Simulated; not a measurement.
# Geometry relaxation, with input and output: Ta (part 1 of 2)

System: Ta (2 atoms in the cell).
Method: DFT, PBEsol, PAW with the program's default frozen-core files, scalar-relativistic, no spin polarisation.

Its volume is 0.80 times that of the source entry. It belongs to a series of runs on one base structure; here: shape and atoms relaxed at 0.8 of the volume.

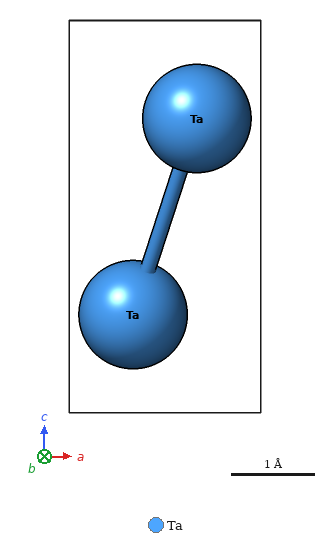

Fig. 1: The starting structure (ball-and-stick view of the cell of the calculation, along the b axis). An atom can appear more than once, as a periodic image. Near neighbours in the periodic cell (some may lie outside the picture): Ta has 12 Ta at 2.66 to 2.82 Å.

**Input file**
```yaml
crystal:
  lattice:
    - [2.6625212582, 0.0, 0.0]
    - [-1.3312606291, 2.3058110477, 0.0]
    - [0.0, 0.0, 4.7257721968]
  atoms:
    - { symbol: Ta, position: [0.3333333333, 0.6666666667, 0.25] }
    - { symbol: Ta, position: [0.6666666667, 0.3333333333, 0.75] }
kpoints:
  mp_grid: { grid: [17, 17, 9] }
scf:
  occupations: { method: fermi_dirac, width: 0.1 }
hamiltonian:
  xc: pbesol
  pseudopotentials: { kind: paw }
output:
  forces: true
  stress: true
  write_density: true
  write_potential: true
  elf: true
  volumetric_format: npy
relax:
  f_tol: 0.005
  max_steps: 30
  cell: { stress_tol: 0.11, fix: [volume] }
```

Machine: 1 thread of Arm Neoverse V2, 24 GiB of memory available, shared host.

Run as:
```bash
dft run input.yaml --threads 1 --pin off --max-ram 2048MiB --backend cpu --events-out ev --progress --plain --runs-dir out
```

**Log**
```
Engine: dft, aarch64-unknown-linux-gnu
Pseudopotentials: kind: paw
Pseudopotential: Ta, paw, valence charge 13, recommended cutoff 420 eV (normal), Ta.paw
Functional definition: PBEsol
  exchange = pbesol_x
  correlation = pbesol_c
Crystal: 2 atoms, lattice volume = 29.013 Å³
Basis set: ecut = 420 eV, 561 PW (Γ), exchange–correlation on 36×36×64 points (8 copies of the dense FFT grid, shifted against one another)
Bands: 17, of which v1, the nominal top of the filled ones, is band 13 counted from 1 (12 counted from 0)
Symmetry: 24 space group operations
Space group: P63/mmc (ITA 194), of the structure as read, at distance tolerance 3.1e-5 Å
k-points: 165 of 2601
Non-local potential: Ta, projectors of the file, l = 0: 3, l = 1: 2, l = 2: 2, l = 3: 1
PAW form: soft (Blöchl's): semilocal exchange-correlation on the pseudo side does not see the compensation charge
PAW frozen core: Ta, regenerated for the run's functional, and the local potential with it (the file was generated under x = pbe(κ = 0.804, μ = 0.2195149727645171), c = pbe(β = 0.06672455060314922))
PAW one-centre angular grid: Ta, 590 points (default); XC on 64 Gauss nodes
Initial density: superposition of atomic densities (neutral atoms: chi_scale 0, normalization atom), corrected by the library's trained network
Initial wavefunctions: pseudopotential atomic-orbital guess
Functional: x = pbesol(κ = 0.804, μ = 0.12345679012345678), c = pbesol(β = 0.046)
SCF iter   1: F=—  HF=-19611.173650 eV  |F-HF|=—  |Δ(HF+E_count)|=         —  Δρ=9.51e-3  dr2=1.98e-2  ethr=1.77e-3  ⟨swp⟩=5.1  Hψ=12945  notcnv=0
preconditioner: auto → none  [metal: Δε(μ)=0.015 eV  Ē_g=5.785 eV  σ=0.100 eV  W_gap=0.04  n_scr=4 (ndim 8)  ℏωp=21.8 eV  f_vac=0.000  D(μ)=1.90/eV (n_scr^D=22)  sad-step TF]
SCF iter   2: F=—  HF=-19611.169172 eV  |F-HF|=—  |Δ(HF+E_count)|=   4.48e-3  Δρ=5.95e-3  dr2=8.27e-3  ethr=7.63e-5  ⟨swp⟩=1.0  Hψ=4135  notcnv=0
SCF iter   3: F=—  HF=-19611.166428 eV  |F-HF|=—  |Δ(HF+E_count)|=   2.74e-3  Δρ=4.13e-4  dr2=1.89e-5  ethr=3.18e-5  ⟨swp⟩=2.1  Hψ=3709  notcnv=0
SCF iter   4: F=—  HF=-19611.166421 eV  |F-HF|=—  |Δ(HF+E_count)|=   6.38e-6  Δρ=1.04e-4  dr2=2.73e-6  ethr=7.27e-8  ⟨swp⟩=2.0  Hψ=5104  notcnv=0
iter 5 did not close the SCF: its close was put off for the readings that it lacked (scf_convergence_deferred on its scf_iter line)
SCF iter   5: F=-19611.166420 eV  HF=-19611.166420 eV  |F-HF|=9.89e-9  |Δ(HF+E_count)|=   1.10e-6  Δρ=1.81e-5  dr2=3.85e-8  ethr=1.05e-8  ⟨swp⟩=2.0  Hψ=4458  notcnv=0
SCF iter   6: F=-19611.166420 eV  HF=-19611.166420 eV  |F-HF|=3.64e-11  |Δ(HF+E_count)|=  3.67e-10  Δρ=1.48e-6  dr2=1.96e-10  ethr=1.48e-10  ⟨swp⟩=5.6  Hψ=16400  notcnv=0
SCF 1 converged in 6 iterations: F = -19611.166420 eV  dr2 = 1.96e-10
  greatest PAW one-centre occupation: 1.000 electrons in one spin orbital (limit 2), on the Ta atom at site 1 (counted from 0), in its partial waves of l = 0
relax step   1: F+E_penalty+E_count = -19611.16642036 eV  Δ(F+E_penalty+E_count) = +0.000e0 eV  max|allowed force component| = 5.551e-17 eV/Å  Δτ_max = 0.0000 Å  P = +67.146 GPa  Ω = 29.013 Å³  fix = [volume]  reactions: volume +67.146 GPa  (6 SCF iters, dr2 threshold 1.00e-7 eV, accepted)
Basis set: ecut = 420 eV, 549 PW (Γ), exchange–correlation on 36×36×64 points (8 copies of the dense FFT grid, shifted against one another)
Initial density: handed on by an earlier stage of this run
Initial wavefunctions: those handed on with the density
iter 1 solved again at ethr=8.21e-6 eV; its pass at ethr=3.10e-3 eV (dr2=2.13e-3 eV) is discarded
SCF iter   1: F=—  HF=-19611.169097 eV  |F-HF|=—  |Δ(HF+E_count)|=         —  Δρ=2.66e-3  dr2=2.13e-3  ethr=8.21e-6  ⟨swp⟩=1.5  Hψ=17684  notcnv=0
preconditioner: auto → none  [metal: Δε(μ)=0.007 eV  Ē_g=5.786 eV  σ=0.100 eV  W_gap=0.02  n_scr=2 (ndim 8)  ℏωp=21.8 eV  f_vac=0.000  D(μ)=1.89/eV (n_scr^D=22)]
SCF iter   2: F=—  HF=-19611.168292 eV  |F-HF|=—  |Δ(HF+E_count)|=   8.05e-4  Δρ=6.96e-4  dr2=9.65e-5  ethr=8.18e-6  ⟨swp⟩=2.5  Hψ=3659  notcnv=0
SCF iter   3: F=—  HF=-19611.168268 eV  |F-HF|=—  |Δ(HF+E_count)|=   2.40e-5  Δρ=1.58e-4  dr2=2.08e-6  ethr=3.71e-7  ⟨swp⟩=2.2  Hψ=3455  notcnv=0
iter 4 did not close the SCF: its close was put off for the readings that it lacked (scf_convergence_deferred on its scf_iter line)
SCF iter   4: F=-19611.168268 eV  HF=-19611.168268 eV  |F-HF|=1.25e-8  |Δ(HF+E_count)|=   1.16e-8  Δρ=1.20e-5  dr2=2.47e-8  ethr=7.98e-9  ⟨swp⟩=1.8  Hψ=3172  notcnv=0
iter 5 did not close the SCF: its close was put off for the readings that it lacked (scf_convergence_deferred on its scf_iter line)
SCF iter   5: F=-19611.168268 eV  HF=-19611.168268 eV  |F-HF|=7.64e-11  |Δ(HF+E_count)|=   8.36e-9  Δρ=2.16e-6  dr2=4.92e-10  ethr=9.51e-11  ⟨swp⟩=2.0  Hψ=4638  notcnv=0
SCF iter   6: F=-19611.168268 eV  HF=-19611.168268 eV  |F-HF|=2.18e-11  |Δ(HF+E_count)|=  1.78e-10  Δρ=3.73e-7  dr2=2.02e-11  ethr=1.89e-12  ⟨swp⟩=4.5  Hψ=14217  notcnv=0
SCF 2 converged in 6 iterations: F = -19611.168268 eV  dr2 = 2.02e-11
relax step   2: F+E_penalty+E_count = -19611.16826761 eV  Δ(F+E_penalty+E_count) = -1.847e-3 eV  max|allowed force component| = 9.021e-17 eV/Å  Δτ_max = 0.0000 Å  P = +67.041 GPa  Ω = 29.013 Å³  energy of the carried Pulay correction = -3.489e-6 eV  fix = [volume]  reactions: volume +67.041 GPa  (6 SCF iters, dr2 threshold 2.00e-7 eV, accepted)
iter 1 solved again at ethr=5.76e-7 eV; its pass at ethr=3.10e-3 eV (dr2=1.50e-4 eV) is discarded
SCF iter   1: F=—  HF=-19611.169117 eV  |F-HF|=—  |Δ(HF+E_count)|=         —  Δρ=9.10e-4  dr2=2.50e-4  ethr=5.76e-7  ⟨swp⟩=2.2  Hψ=17389  notcnv=0
eigensolver tolerance schedule calibrated: the retry pair's looser diagonalisation under-reported the residual by θ = 0.40 (0.11/decade); ethr = c·dr2/N_el runs at the constant in force after the calibration composes with the one it found (an armed cap, an earlier calibration), c = 8.7e-2
preconditioner: auto → none  [metal: Δε(μ)=0.031 eV  Ē_g=5.790 eV  σ=0.100 eV  W_gap=0.08  n_scr=2 (ndim 8)  ℏωp=21.8 eV  f_vac=0.000  D(μ)=1.89/eV (n_scr^D=22)]
SCF iter   2: F=—  HF=-19611.169022 eV  |F-HF|=—  |Δ(HF+E_count)|=   9.47e-5  Δρ=2.39e-4  dr2=1.12e-5  ethr=5.76e-7  ⟨swp⟩=2.2  Hψ=4027  notcnv=0
SCF iter   3: F=—  HF=-19611.169025 eV  |F-HF|=—  |Δ(HF+E_count)|=   2.68e-6  Δρ=5.50e-5  dr2=2.46e-7  ethr=3.75e-8  ⟨swp⟩=2.1  Hψ=3512  notcnv=0
iter 4 did not close the SCF: its close was put off for the readings that it lacked (scf_convergence_deferred on its scf_iter line)
SCF iter   4: F=-19611.169025 eV  HF=-19611.169025 eV  |F-HF|=1.10e-9  |Δ(HF+E_count)|=   2.09e-8  Δρ=4.16e-6  dr2=2.43e-9  ethr=8.21e-10  ⟨swp⟩=2.1  Hψ=3581  notcnv=0
iter 5 did not close the SCF: its close was put off for the readings that it lacked (scf_convergence_deferred on its scf_iter line)
SCF iter   5: F=-19611.169025 eV  HF=-19611.169025 eV  |F-HF|=0.00e0  |Δ(HF+E_count)|=  9.35e-10  Δρ=4.53e-7  dr2=2.20e-11  ethr=8.09e-12  ⟨swp⟩=2.1  Hψ=4878  notcnv=0
SCF iter   6: F=-19611.169025 eV  HF=-19611.169025 eV  |F-HF|=3.64e-12  |Δ(HF+E_count)|=  1.46e-11  Δρ=1.05e-7  dr2=1.03e-12  ethr=1.00e-12  ⟨swp⟩=4.7  Hψ=11838  notcnv=0
SCF 3 converged in 6 iterations: F = -19611.169025 eV  dr2 = 1.03e-12
relax step   3: F+E_penalty+E_count = -19611.16902515 eV  Δ(F+E_penalty+E_count) = -7.575e-4 eV  max|allowed force component| = 1.018e-16 eV/Å  Δτ_max = 0.0000 Å  P = +67.065 GPa  Ω = 29.013 Å³  energy of the carried Pulay correction = -2.299e-6 eV  fix = [volume]  reactions: volume +67.065 GPa  (6 SCF iters, dr2 threshold 2.00e-7 eV, accepted)
Initial wavefunctions: pseudopotential atomic-orbital guess (no wavefunctions were taken with the density)
iter 1 solved again at ethr=9.76e-8 eV; its pass at ethr=3.10e-3 eV (dr2=2.54e-5 eV) is discarded
SCF iter   1: F=—  HF=-19611.169033 eV  |F-HF|=—  |Δ(HF+E_count)|=         —  Δρ=1.58e-5  dr2=6.73e-9  ethr=9.76e-8  ⟨swp⟩=3.0  Hψ=19685  notcnv=0
eigensolver tolerance schedule: the retry pair's looser diagonalisation over-reported the residual by 3768.22 of it (diagonalisation noise at 0.13 of the residual, at the tolerance the schedule requests for it); recorded, not acted on — ethr = c·dr2/N_el stays at c = 1.0e-1
preconditioner: auto → none  [metal: Δε(μ)=0.026 eV  Ē_g=5.790 eV  σ=0.100 eV  W_gap=0.07  n_scr=2 (ndim 8)  ℏωp=21.8 eV  f_vac=0.000  D(μ)=1.89/eV (n_scr^D=22)]
SCF iter   2: F=—  HF=-19611.169039 eV  |F-HF|=—  |Δ(HF+E_count)|=   5.47e-6  Δρ=7.70e-6  dr2=1.52e-9  ethr=2.59e-11  ⟨swp⟩=2.8  Hψ=5433  notcnv=0
iter 3 did not close the SCF: its close was put off for the readings that it lacked (scf_convergence_deferred on its scf_iter line)
SCF iter   3: F=-19611.169039 eV  HF=-19611.169039 eV  |F-HF|=0.00e0  |Δ(HF+E_count)|=   2.10e-9  Δρ=6.00e-7  dr2=3.55e-11  ethr=5.83e-12  ⟨swp⟩=2.6  Hψ=5041  notcnv=0
iter 4 did not close the SCF: its close was put off for the readings that it lacked (scf_convergence_deferred on its scf_iter line)
SCF iter   4: F=-19611.169039 eV  HF=-19611.169039 eV  |F-HF|=1.09e-11  |Δ(HF+E_count)|=  3.64e-12  Δρ=1.55e-7  dr2=2.46e-12  ethr=1.00e-12  ⟨swp⟩=1.0  Hψ=2805  notcnv=0
iter 5 did not close the SCF: its close was put off for the readings that it lacked (scf_convergence_deferred on its scf_iter line)
SCF iter   5: F=-19611.169039 eV  HF=-19611.169039 eV  |F-HF|=1.09e-11  |Δ(HF+E_count)|=  3.64e-12  Δρ=1.35e-8  dr2=4.27e-14  ethr=1.00e-12  ⟨swp⟩=1.0  Hψ=2805  notcnv=0
iter 6 did not close the SCF: its close was put off for the readings that it lacked (scf_convergence_deferred on its scf_iter line)
SCF iter   6: F=-19611.169039 eV  HF=-19611.169039 eV  |F-HF|=3.64e-12  |Δ(HF+E_count)|=  1.46e-11  Δρ=4.02e-9  dr2=2.09e-15  ethr=1.00e-12  ⟨swp⟩=1.0  Hψ=2805  notcnv=0
SCF iter   7: F=-19611.169039 eV  HF=-19611.169039 eV  |F-HF|=1.09e-11  |Δ(HF+E_count)|=  1.09e-11  Δρ=8.58e-10  dr2=1.23e-16  ethr=1.00e-12  ⟨swp⟩=2.9  Hψ=8692  notcnv=0
SCF 4 converged in 7 iterations: F = -19611.169039 eV  dr2 = 1.23e-16
relax step   4: F+E_penalty+E_count = -19611.16903891 eV  Δ(F+E_penalty+E_count) = -1.377e-5 eV  max|allowed force component| = 1.249e-16 eV/Å  Δτ_max = 0.0000 Å  P = +67.065 GPa  Ω = 29.013 Å³  fix = [volume]  reactions: volume +67.065 GPa  stress off target by 4.32e-2 GPa on what of the cell is left free  SCF on the basis re-selected at this cell (its energy is not comparable with the rows above)  (7 SCF iters)
```

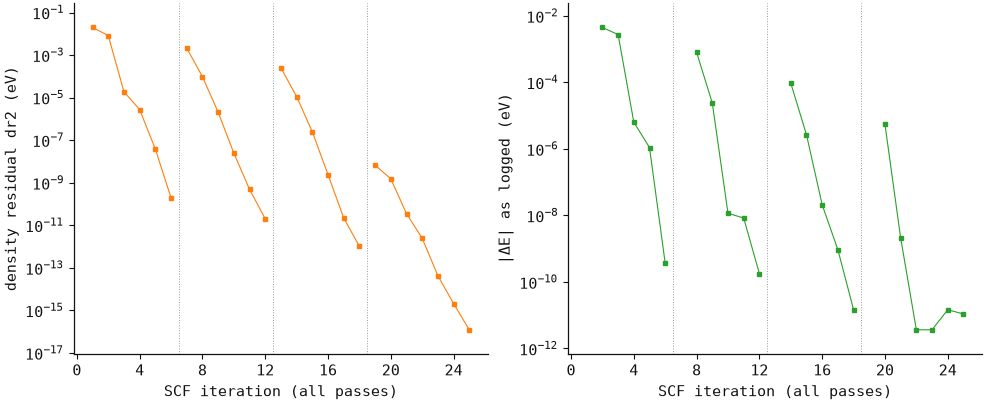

Fig. 2: Convergence of the self-consistent field: density residual dr2 and size of the energy change against the SCF iteration. The dotted lines part the SCF passes of the relaxation: geometry steps, rejected trials and re-solves on a re-selected basis. The passes take 6, 6, 6 and 7 iterations.

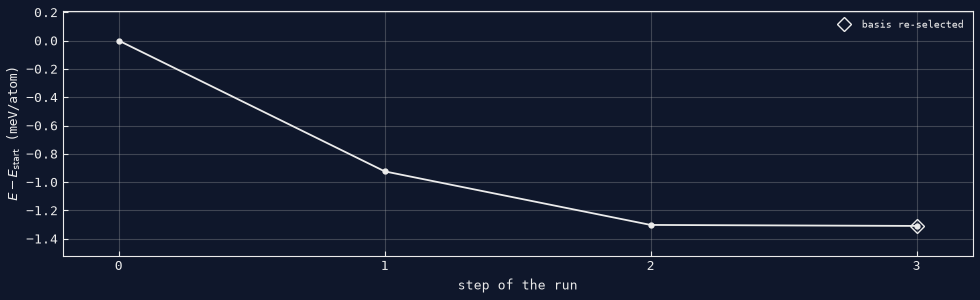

Fig. 3: Progress of the relaxation, step by step (the first geometry is step 0 here and step 1 in the log).

The run behind this (2 atoms in its input) took 14 s on one thread of Arm Neoverse V2. The machine was shared, and the program was a development build.
